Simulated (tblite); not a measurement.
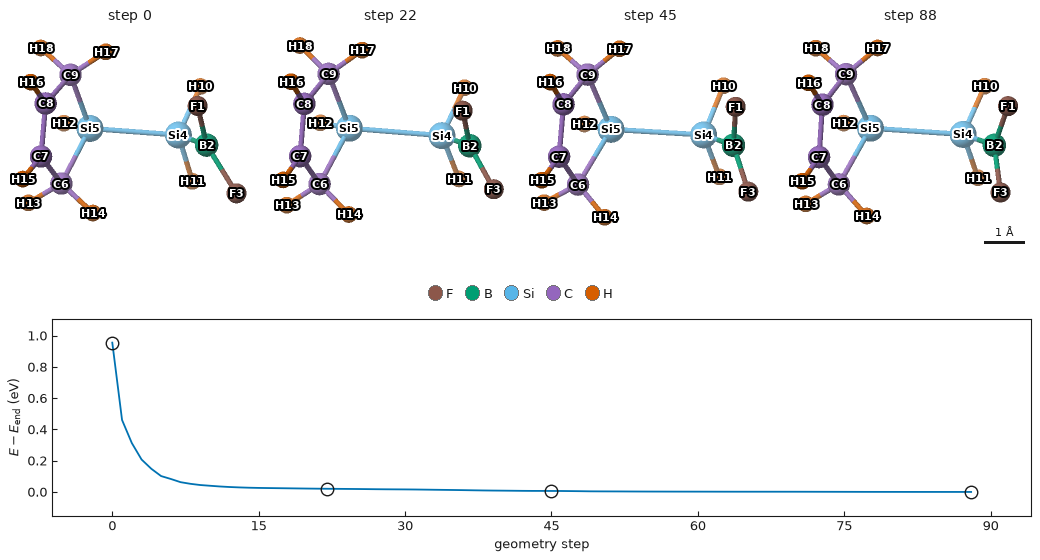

Frames of a relaxation of C₄H₉BF₂Si₂, marked on the history of the run. Style: ball-and-stick. Shown at a tilt.

The calculation used GFN2-xTB geometry optimisation, gas phase (tblite). 

### What happens along the run?

F1 moves most after the best rigid fit: 0.79 Å. Largest moves by element: F 0.79 Å, H 0.23 Å, B 0.19 Å, Si 0.12 Å, C 0.11 Å. Near-neighbour distances that change, for instance: B2–F3 1.463 → 1.323 Å, F1–B2 1.438 → 1.323 Å, Si4–Si5 2.231 → 2.333 Å, Si5–C9 1.844 → 1.919 Å. Bond angles that change, for instance: F1–B2–F3 119.2° → 111.9°, H10–Si4–H11 110.4° → 104.3°, H17–C9–H18 110.7° → 106.1°. Among other motions, torsion angles change about B2–Si4 by about 30°. After 88 geometry steps the energy has fallen by 0.955 eV. From step 0 to 22: H11 moves most (0.20 Å), energy −0.935 eV. From step 22 to 45: F1 moves most (0.35 Å), energy −0.014 eV. From step 45 to 88: F1 moves most (0.32 Å), energy −0.006 eV.

| step | E − E(0), eV |
| --- | --- |
| 0 | 0.0000 |
| 1 | -0.4948 |
| 2 | -0.6423 |
| 3 | -0.7479 |
| 4 | -0.8072 |
| 5 | -0.8537 |
| 6 | -0.8724 |
| 7 | -0.8929 |
| 8 | -0.9033 |
| 9 | -0.9110 |
| 10 | -0.9157 |
| 14 | -0.9283 |
| 18 | -0.9321 |
| 22 | -0.9350 |
| 26 | -0.9372 |
| 31 | -0.9397 |
| 35 | -0.9429 |
| 39 | -0.9465 |
| 43 | -0.9487 |
| 47 | -0.9499 |
| 51 | -0.9519 |
| 55 | -0.9529 |
| 59 | -0.9533 |
| 63 | -0.9537 |
| 67 | -0.9539 |
| 72 | -0.9542 |
| 76 | -0.9547 |
| 80 | -0.9550 |
| 84 | -0.9552 |
| 88 | -0.9554 |

The GFN2-xTB geometry optimisation behind this (18 atoms in its input) needed 0.77 s of wall time on one thread of Arm Neoverse V1, with a peak memory of 0.18 GiB. The host was shared with other jobs, which can slow a run.
